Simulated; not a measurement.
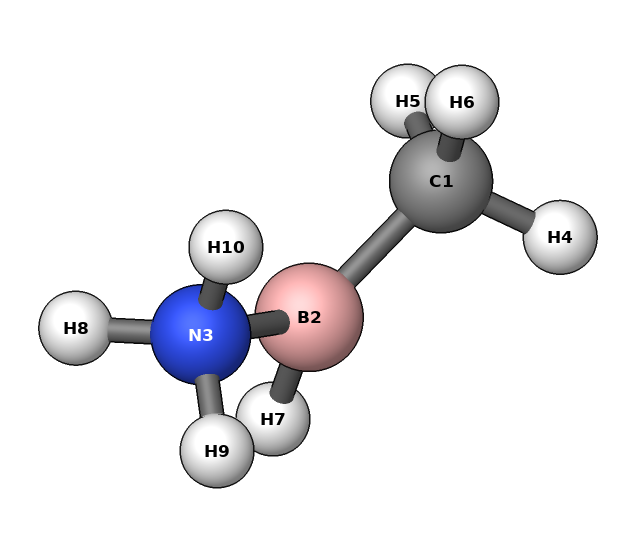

The questions are on Mulliken charges. The species has charge +1 and is a spin singlet. The geometry was computed by an optimisation with PBE0-D4/def2-TZVP. No frequency run is at hand to confirm it as a minimum. Properties computed with RKS PBE0-D4/def2-TZVP.

Which atom carries the highest charge (most positive or least negative)?

H8, H9 (0.34 e).

And the lowest?

C1 (−0.40 e).

Give the Mulliken charges atom by atom.

```json
{"atom": "C1", "value (e)": "−0.40"}
{"atom": "B2", "value (e)": "0.06"}
{"atom": "N3", "value (e)": "−0.35"}
{"atom": "H4", "value (e)": "0.21"}
{"atom": "H5", "value (e)": "0.21"}
{"atom": "H6", "value (e)": "0.16"}
{"atom": "H7", "value (e)": "0.12"}
{"atom": "H8", "value (e)": "0.34"}
{"atom": "H9", "value (e)": "0.34"}
{"atom": "H10", "value (e)": "0.33"}
```

Mulliken values depend strongly on the basis set and can even reverse the polarity of a bond.

The PBE0-D4/def2-TZVP run behind this (10 atoms in its input) needed 12 s on 2 threads of Arm Neoverse V1. The command was `dft run in.yaml --threads 2 --pin off --events-out ev --progress --plain --max-ram 4352MiB`. The host was shared, and the program was a development build.
